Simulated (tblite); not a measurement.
**C$_{5}$H$_{15}$BN$_{2}$Si: geometry relaxation (part 2 of 4)**

The same run, continued: C$_{5}$H$_{15}$BN$_{2}$Si, SMILES N[SiH2]NBC1CCCC1; GFN2-xTB geometry optimisation, gas phase (tblite 0.8.0). It belongs to a series of runs on one base structure; here: H on B replaced by cPent.

Geometry of the input (Å):
```
N  4.5839  0.0223  0.0852
Si 3.0855  -0.7084  -0.5976
N  1.7595  0.4331  -0.4357
B  0.6695  0.0069  0.5152
C  -0.7054  -0.4331  -0.1506
C  -1.7465  -0.4699  0.9564
C  -2.9812  -0.5713  0.0733
C  -2.7814  0.6837  -0.7613
C  -1.2781  0.6812  -1.0150
H  5.2522  0.1703  -0.7000
H  4.3934  0.8854  0.6257
H  2.8739  -1.9747  0.1270
H  3.3004  -0.9474  -2.0218
H  2.0412  1.4154  -0.2753
H  0.5475  0.6611  1.5156
H  -0.6403  -1.3827  -0.6858
H  -1.6099  -1.3277  1.6272
H  -1.6713  0.5066  1.4632
H  -2.8306  -1.4224  -0.5908
H  -3.9107  -0.5762  0.6492
H  -3.3573  0.5749  -1.6984
H  -3.0798  1.5947  -0.1883
H  -1.0416  0.5671  -2.0732
H  -0.8845  1.6310  -0.6034
```

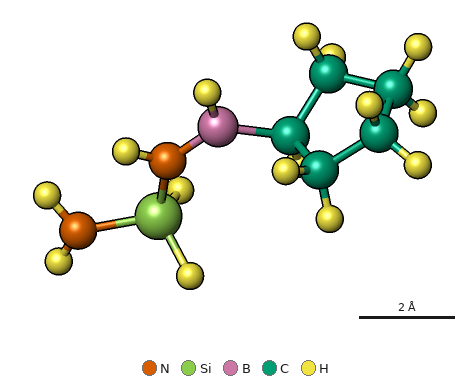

The geometry at step 37 of the log (ball-and-stick view, seen at a tilt).

Trajectory as extended XYZ, continued
```
24
Properties=species:S:1:pos:R:3:forces:R:3 step=22 energy=-741.01976
N     4.5062    0.2476   -0.3252    0.3080  -0.1380   0.2090
Si    3.0943   -0.6889   -0.6966   -0.0720   0.1400   0.1370
N     1.9134    0.4255   -0.0593   -0.1090   0.0720   0.1040
B     0.6358    0.4638    0.5285   -0.0190  -0.0210  -0.0390
C    -0.6410   -0.3136   -0.0129   -0.0720  -0.0390  -0.1330
C    -1.7943   -0.6341    0.9497    0.0270  -0.0180   0.0840
C    -3.0619   -0.5681    0.0921    0.1010   0.0190   0.0850
C    -2.8158    0.6284   -0.8272    0.0080  -0.0940   0.0110
C    -1.2876    0.6732   -1.0290   -0.1030   0.1240  -0.1050
H     5.4347   -0.0834   -0.5586   -0.2880  -0.0330  -0.0960
H     4.5519    0.6434    0.6076   -0.0260  -0.0550  -0.1650
H     2.8931   -1.9692   -0.0044    0.0200  -0.0030   0.0170
H     3.1682   -0.9035   -2.1396   -0.1260   0.1050  -0.0500
H     2.3880    1.2965    0.1370    0.1420  -0.0280   0.0580
H     0.4976    1.2737    1.3777   -0.1720   0.0410  -0.0570
H    -0.3899   -1.2363   -0.5406    0.0460  -0.0170  -0.0990
H    -1.6744   -1.6088    1.4243    0.0310   0.0100  -0.0200
H    -1.8442    0.1144    1.7395   -0.0170   0.0950   0.0230
H    -3.1560   -1.4848   -0.5002   -0.0380   0.1160   0.1130
H    -3.9618   -0.4297    0.6986    0.0870  -0.1520  -0.1030
H    -3.3485    0.5168   -1.7752    0.0580   0.0710   0.0820
H    -3.1696    1.5487   -0.3447    0.1110  -0.1890  -0.1040
H    -1.0059    0.4165   -2.0510   -0.0160  -0.0420   0.0560
H    -0.9439    1.6918   -0.8495    0.1190   0.0350  -0.0080
24
Properties=species:S:1:pos:R:3:forces:R:3 step=25 energy=-741.06479
N     4.5016    0.2473   -0.3369   -0.0840  -0.2110   0.0770
Si    3.0696   -0.6720   -0.6723   -0.0610   0.1000   0.0110
N     1.9036    0.4331    0.0041    0.0360   0.0660   0.0310
B     0.6087    0.4781    0.5384   -0.0740   0.1720  -0.0520
C    -0.6414   -0.3171   -0.0337    0.1170  -0.0230   0.1200
C    -1.7748   -0.6365    0.9531    0.0230   0.0360  -0.0010
C    -3.0430   -0.5616    0.1051   -0.0010  -0.0580  -0.0240
C    -2.8120    0.6258   -0.8281    0.0030  -0.0220   0.0120
C    -1.2916    0.6737   -1.0439    0.1060  -0.0220   0.0260
H     5.3853   -0.1587   -0.5862    0.1400  -0.0430  -0.1400
H     4.5815    0.6178    0.5968    0.0380   0.0730   0.0820
H     2.9148   -1.9810   -0.0274   -0.0430   0.0060   0.0880
H     3.1314   -0.8592   -2.1204   -0.1780   0.1060  -0.0640
H     2.3808    1.3031    0.1989    0.1370  -0.0340   0.0970
H     0.4150    1.3352    1.3374   -0.0890  -0.1060  -0.1010
H    -0.3645   -1.2409   -0.5490   -0.0480   0.0440  -0.1060
H    -1.6491   -1.6108    1.4273    0.0090  -0.0100  -0.0710
H    -1.8000    0.1081    1.7496   -0.0690   0.0940  -0.0430
H    -3.1291   -1.4642   -0.4984    0.0010  -0.1370   0.0050
H    -3.9509   -0.4679    0.7003    0.0120   0.0580   0.0240
H    -3.3555    0.5110   -1.7652    0.0300  -0.0700  -0.0650
H    -3.1651    1.5536   -0.3807    0.0410   0.0200   0.1690
H    -1.0100    0.4215   -2.0621   -0.0240  -0.1300  -0.1030
H    -0.9172    1.6813   -0.8656   -0.0230   0.0940   0.0270
24
Properties=species:S:1:pos:R:3:forces:R:3 step=28 energy=-741.11353
N     4.5104    0.2122   -0.3466    0.0230  -0.1810   0.0500
Si    3.0351   -0.6402   -0.6592   -0.0310  -0.2180  -0.1030
N     1.9102    0.4637    0.0861    0.0820   0.0290  -0.0140
B     0.5880    0.5393    0.5443    0.0940   0.0760  -0.1010
C    -0.6231   -0.3055   -0.0284   -0.0530   0.1220  -0.0850
C    -1.7591   -0.6425    0.9575   -0.0140  -0.0250  -0.1390
C    -3.0312   -0.5668    0.1141   -0.0480  -0.0790  -0.1340
C    -2.8041    0.6081   -0.8338    0.0760   0.1160   0.0040
C    -1.2821    0.6728   -1.0555    0.0340  -0.1320   0.0110
H     5.3661   -0.2428   -0.6272   -0.0380   0.1110   0.0090
H     4.6205    0.5843    0.5855    0.1220  -0.0080  -0.0270
H     2.9250   -1.9754   -0.0436   -0.1080   0.1000   0.0400
H     3.0447   -0.7924   -2.1213   -0.1980   0.1320   0.0980
H     2.4511    1.2891    0.3088   -0.1060   0.0930   0.1770
H     0.3151    1.4297    1.2727    0.0750  -0.0450   0.0060
H    -0.3277   -1.2147   -0.5651   -0.0500   0.0620   0.1130
H    -1.6354   -1.6397    1.3856    0.0530   0.1250   0.0730
H    -1.8036    0.0904    1.7721    0.0470  -0.1190  -0.1790
H    -3.1427   -1.4717   -0.4781    0.1160  -0.2220  -0.0680
H    -3.9405   -0.4760    0.7056    0.0110   0.1710   0.1100
H    -3.3478    0.4887   -1.7721    0.0480  -0.0750   0.0060
H    -3.1516    1.5368   -0.3901   -0.0400   0.1010   0.1820
H    -1.0213    0.3806   -2.0740    0.0390   0.0290   0.0690
H    -0.9078    1.6915   -0.8961   -0.1340  -0.1610  -0.0960
24
Properties=species:S:1:pos:R:3:forces:R:3 step=31 energy=-741.16136
N     4.5083    0.1568   -0.3366    0.1720  -0.0170  -0.0090
Si    3.0041   -0.6337   -0.6522    0.0200   0.0380   0.1230
N     1.9244    0.4904    0.1376   -0.0880  -0.0190  -0.0220
B     0.5826    0.5861    0.5310    0.0830  -0.1220  -0.0070
C    -0.6104   -0.2905   -0.0337   -0.0240   0.0110  -0.1170
C    -1.7472   -0.6455    0.9411    0.0110  -0.0300  -0.0450
C    -3.0258   -0.5804    0.1045    0.0550   0.0000   0.0100
C    -2.7943    0.6071   -0.8340   -0.1160  -0.1030   0.0270
C    -1.2741    0.6597   -1.0650   -0.2170   0.0770  -0.0980
H     5.3523   -0.2905   -0.6646   -0.1060   0.1220   0.0790
H     4.6643    0.5642    0.5760    0.0510  -0.1250  -0.1340
H     2.9138   -1.9641   -0.0424   -0.1860  -0.0510   0.0420
H     2.9511   -0.7229   -2.1115   -0.1700   0.0740   0.0060
H     2.4786    1.2920    0.4063   -0.0810   0.0750   0.1270
H     0.2501    1.4763    1.2281    0.1980   0.0640   0.0660
H    -0.3140   -1.1944   -0.5694    0.0940  -0.0860   0.0880
H    -1.6138   -1.6375    1.3692    0.0780  -0.0020   0.0970
H    -1.7954    0.0784    1.7565    0.0130   0.0150  -0.0460
H    -3.1263   -1.5037   -0.4742   -0.0040   0.0920   0.0130
H    -3.9240   -0.4640    0.7189    0.1240  -0.0020  -0.0910
H    -3.3344    0.4649   -1.7733    0.0070   0.1430   0.0770
H    -3.1413    1.5356   -0.3672    0.0330  -0.1760  -0.0700
H    -1.0250    0.3545   -2.0803    0.0600   0.0240   0.0000
H    -0.9155    1.6810   -0.9238   -0.0060  -0.0010  -0.1140
24
Properties=species:S:1:pos:R:3:forces:R:3 step=34 energy=-741.20054
N     4.5094    0.1122   -0.3340   -0.0700   0.0980  -0.0820
Si    2.9756   -0.6236   -0.6257   -0.0170   0.1300   0.0350
N     1.9264    0.5125    0.1934    0.0490   0.0410  -0.0080
B     0.5715    0.6162    0.5179   -0.0820   0.0060   0.1820
C    -0.6037   -0.2804   -0.0609    0.1200  -0.0430   0.1210
C    -1.7257   -0.6516    0.9239    0.1020   0.0480   0.1140
C    -3.0068   -0.5934    0.0999    0.0570  -0.0320   0.0480
C    -2.7965    0.5949   -0.8314    0.0730  -0.0430  -0.1040
C    -1.2894    0.6547   -1.0896    0.2210  -0.0580  -0.0090
H     5.3294   -0.3339   -0.6966    0.1550  -0.0720  -0.0860
H     4.7183    0.5299    0.5567   -0.0150  -0.0290   0.0790
H     2.8776   -1.9676   -0.0378   -0.1900   0.0160  -0.0080
H     2.8401   -0.6437   -2.0917   -0.0960   0.0120   0.1750
H     2.4705    1.3060    0.5152   -0.0630  -0.1340  -0.0040
H     0.2158    1.5249    1.1948    0.2110  -0.0910  -0.0330
H    -0.2862   -1.1966   -0.5635    0.0900   0.0170  -0.0590
H    -1.5749   -1.6310    1.3786    0.0550  -0.0160  -0.0550
H    -1.7698    0.0746    1.7334   -0.0260   0.1340   0.0400
H    -3.0998   -1.5157   -0.4748   -0.0890   0.0120  -0.0430
H    -3.8916   -0.4656    0.7202   -0.0670  -0.0990   0.0110
H    -3.3319    0.4654   -1.7648   -0.2280   0.0620  -0.1340
H    -3.1315    1.5192   -0.3620   -0.0490  -0.0320   0.0450
H    -1.0209    0.3417   -2.0939   -0.0890  -0.0410  -0.1660
H    -0.9177    1.6709   -0.9662   -0.0520   0.1160  -0.0560
24
Properties=species:S:1:pos:R:3:forces:R:3 step=37 energy=-741.24760
N     4.5182    0.0695   -0.3508    0.0440   0.0730  -0.0290
Si    2.9409   -0.5913   -0.5911    0.0210  -0.0900  -0.0580
N     1.9346    0.5471    0.2634   -0.0720  -0.1140   0.0920
B     0.5689    0.6560    0.5311    0.0500   0.0150   0.0020
C    -0.5732   -0.2647   -0.0715   -0.0480   0.0810  -0.0070
C    -1.6899   -0.6550    0.9159   -0.0750   0.0740  -0.0340
C    -2.9801   -0.6145    0.0987   -0.0550   0.0010  -0.1120
C    -2.7909    0.5665   -0.8476    0.1090   0.1200  -0.0430
C    -1.2816    0.6415   -1.1231    0.0850  -0.0610  -0.0210
H     5.3223   -0.3905   -0.7401   -0.0520  -0.0810  -0.1250
H     4.7830    0.4698    0.5341   -0.1040   0.0040   0.0820
H     2.7935   -1.9559   -0.0368   -0.1010   0.1600  -0.0570
H     2.6757   -0.5415   -2.0385    0.0390  -0.0380   0.1560
H     2.4783    1.2969    0.6636    0.0770   0.0310  -0.0200
H     0.2122    1.5924    1.1505    0.0360  -0.0130   0.1380
H    -0.2279   -1.1825   -0.5595    0.0670   0.1390  -0.0270
H    -1.5223   -1.6341    1.3687    0.0420   0.0660  -0.0520
H    -1.7606    0.0783    1.7193    0.0570   0.0490   0.0300
H    -3.1024   -1.5320   -0.4722    0.0320  -0.1430  -0.0380
H    -3.8623   -0.4752    0.7212   -0.0380  -0.1020   0.0620
H    -3.3593    0.4778   -1.7743   -0.0320  -0.1090   0.0590
H    -3.1240    1.4759   -0.3499    0.0220   0.0930   0.0330
H    -1.0295    0.3093   -2.1294   -0.0700  -0.0630  -0.0250
H    -0.9352    1.6760   -1.0405   -0.0310  -0.0910  -0.0060
24
Properties=species:S:1:pos:R:3:forces:R:3 step=41 energy=-741.27660
N     4.5232    0.0612   -0.3673   -0.0740  -0.0140  -0.0160
Si    2.9299   -0.5757   -0.5675   -0.0960   0.0980   0.0380
N     1.9361    0.5445    0.3252    0.0480  -0.0130   0.0430
B     0.5669    0.6785    0.5454    0.0070  -0.0060  -0.0120
C    -0.5623   -0.2446   -0.0823    0.0440   0.0590  -0.0160
C    -1.6787   -0.6413    0.9028    0.0900   0.0000  -0.0070
C    -2.9704   -0.6235    0.0842    0.0650  -0.0590   0.1050
C    -2.7825    0.5663   -0.8557   -0.1410  -0.1100   0.0780
C    -1.2764    0.6272   -1.1493   -0.1400   0.0570  -0.0180
H     5.2928   -0.4372   -0.7849   -0.0600   0.0580   0.0440
H     4.7957    0.4315    0.5307    0.0270  -0.0650  -0.0460
H     2.7287   -1.9294   -0.0472   -0.0350  -0.1020   0.0720
H     2.6002   -0.4951   -1.9846    0.0520  -0.0190  -0.1480
H     2.4771    1.2930    0.7318    0.0940  -0.0010  -0.0020
H     0.2146    1.6187    1.1565   -0.0340   0.0290   0.1460
H    -0.1824   -1.1520   -0.5611    0.0190   0.0480   0.0020
H    -1.4836   -1.6146    1.3542   -0.0260   0.0120  -0.0040
H    -1.7348    0.0945    1.7093   -0.0730  -0.0220  -0.0700
H    -3.0798   -1.5531   -0.4816    0.0690   0.0770   0.0180
H    -3.8466   -0.5086    0.7251   -0.0080  -0.0340  -0.0780
H    -3.3785    0.4634   -1.7625    0.0280   0.0120  -0.0230
H    -3.1095    1.4742   -0.3449    0.0670   0.0080  -0.0310
H    -1.0489    0.2801   -2.1563   -0.0020  -0.0680   0.0130
H    -0.9426    1.6616   -1.0788    0.0770   0.0540  -0.0870
24
Properties=species:S:1:pos:R:3:forces:R:3 step=44 energy=-741.29320
N     4.5167    0.0462   -0.3809   -0.1560   0.0110  -0.0150
Si    2.9073   -0.5558   -0.5516   -0.1300  -0.1140  -0.0540
N     1.9425    0.5490    0.3851    0.0500   0.0720  -0.0610
B     0.5694    0.7125    0.5506   -0.0920   0.0400   0.1410
C    -0.5495   -0.2181   -0.0934    0.0190   0.0420   0.0320
C    -1.6597   -0.6362    0.8919    0.0380  -0.0090   0.0250
C    -2.9562   -0.6377    0.0853    0.0240   0.0240  -0.0170
C    -2.7882    0.5515   -0.8543    0.0800   0.0650  -0.0550
C    -1.2869    0.6239   -1.1709    0.0920  -0.0210   0.0280
H     5.2663   -0.4665   -0.8113    0.0080  -0.0100  -0.0400
H     4.8148    0.3907    0.5166    0.0360  -0.0040   0.0590
H     2.6784   -1.9169   -0.0466    0.0140  -0.0280   0.0370
H     2.5408   -0.4554   -1.9631    0.0910  -0.0080  -0.0730
H     2.4999    1.2842    0.7947    0.0240   0.0060   0.0450
H     0.2086    1.6499    1.1704   -0.0030  -0.0360   0.0440
H    -0.1440   -1.1195   -0.5616    0.0050   0.0280  -0.0110
H    -1.4585   -1.6063    1.3422    0.0470  -0.0490   0.0210
H    -1.7328    0.0947    1.6985   -0.0280   0.0360  -0.0080
H    -3.0650   -1.5642   -0.4798    0.1080  -0.0160  -0.0460
H    -3.8360   -0.5332    0.7195   -0.0180  -0.0050   0.0300
H    -3.3864    0.4557   -1.7582   -0.0500  -0.0140  -0.0400
H    -3.0920    1.4665   -0.3461   -0.0470   0.0070   0.0430
H    -1.0613    0.2470   -2.1691   -0.0530  -0.0280   0.0270
H    -0.9400    1.6579   -1.1270   -0.0570   0.0120  -0.1120
24
Properties=species:S:1:pos:R:3:forces:R:3 step=47 energy=-741.31437
N     4.4833    0.0350   -0.3908    0.0440  -0.0710   0.0190
Si    2.8631   -0.5514   -0.5445    0.1060  -0.1210   0.0350
N     1.9463    0.5622    0.4265   -0.0290   0.0390  -0.1180
B     0.5742    0.7396    0.5854   -0.0790   0.0360   0.0000
C    -0.5326   -0.1796   -0.0973   -0.0420  -0.0970   0.0640
C    -1.6357   -0.6264    0.8840   -0.1500  -0.0140   0.0230
C    -2.9368   -0.6501    0.0829   -0.0090   0.0720  -0.1420
C    -2.7891    0.5475   -0.8565    0.0750   0.0380  -0.0250
C    -1.2895    0.6212   -1.1899    0.0200   0.0030  -0.0150
H     5.2238   -0.4789   -0.8421   -0.1120   0.0190  -0.0690
H     4.8228    0.3453    0.5069   -0.0950  -0.0010   0.0310
H     2.6209   -1.9116   -0.0325    0.0150   0.0240  -0.0140
H     2.5222   -0.4328   -1.9590    0.0230  -0.0160  -0.0720
H     2.5270    1.2745    0.8434   -0.0100   0.0130   0.0650
H     0.2145    1.6576    1.2229   -0.0430   0.0730   0.0990
H    -0.1051   -1.0702   -0.5641    0.0400  -0.0320   0.0100
H    -1.4251   -1.5961    1.3346    0.0810   0.0410   0.0240
H    -1.7382    0.1097    1.6794    0.0490   0.0300   0.1160
H    -3.0162   -1.5757   -0.4910    0.0500   0.0200  -0.0280
H    -3.8286   -0.5679    0.7127    0.1610  -0.0230  -0.0430
H    -3.4022    0.4440   -1.7567    0.0590   0.0670   0.1320
H    -3.0777    1.4657   -0.3381   -0.0920  -0.1120  -0.0240
H    -1.0878    0.2025   -2.1759    0.0030  -0.0300   0.0070
H    -0.9456    1.6557   -1.1995   -0.0650   0.0430  -0.0750
24
Properties=species:S:1:pos:R:3:forces:R:3 step=50 energy=-741.33248
N     4.4539    0.0183   -0.3861    0.0350  -0.0210   0.0090
Si    2.8355   -0.5615   -0.5362    0.0030   0.0930  -0.0290
N     1.9393    0.5767    0.4330   -0.0400   0.0190  -0.0570
B     0.5677    0.7524    0.6129    0.0620   0.0700  -0.0900
C    -0.5269   -0.1605   -0.0987    0.0320   0.0400   0.0120
C    -1.6270   -0.6135    0.8826    0.0550   0.0500   0.0090
C    -2.9153   -0.6549    0.0680    0.0590  -0.0630   0.0260
C    -2.7815    0.5508   -0.8574   -0.0260  -0.0450   0.0460
C    -1.2890    0.6210   -1.2061   -0.0030   0.0010   0.0020
H     5.1762   -0.4778   -0.8794    0.0130  -0.0020  -0.0400
H     4.8116    0.3166    0.5079   -0.0570  -0.0380   0.0180
H     2.5750   -1.9121   -0.0158    0.0040  -0.0120  -0.0230
H     2.5255   -0.4255   -1.9629   -0.0070  -0.0630   0.0530
H     2.5301    1.2718    0.8703   -0.0520  -0.0750  -0.0110
H     0.2213    1.6484    1.2905   -0.0690   0.0320   0.0410
H    -0.0775   -1.0416   -0.5669   -0.0130  -0.0190   0.0720
H    -1.3876   -1.5738    1.3422   -0.0270   0.0760   0.0170
H    -1.7311    0.1373    1.6680   -0.0050  -0.0770   0.0680
H    -2.9555   -1.5784   -0.5115   -0.0200   0.0050  -0.0600
H    -3.8042   -0.6047    0.6991    0.0190  -0.0060  -0.0530
H    -3.4112    0.4462   -1.7409    0.0260   0.0790  -0.0290
H    -3.0765    1.4584   -0.3298   -0.0470  -0.0190   0.0320
H    -1.1093    0.1682   -2.1810    0.0570  -0.0220  -0.0010
H    -0.9552    1.6578   -1.2610    0.0020  -0.0040  -0.0120
```

The GFN2-xTB geometry optimisation behind this (24 atoms in its input) took 1.1 s of wall time on one thread of Arm Neoverse V1, with a peak memory of 0.18 GiB. The host was shared with other jobs.
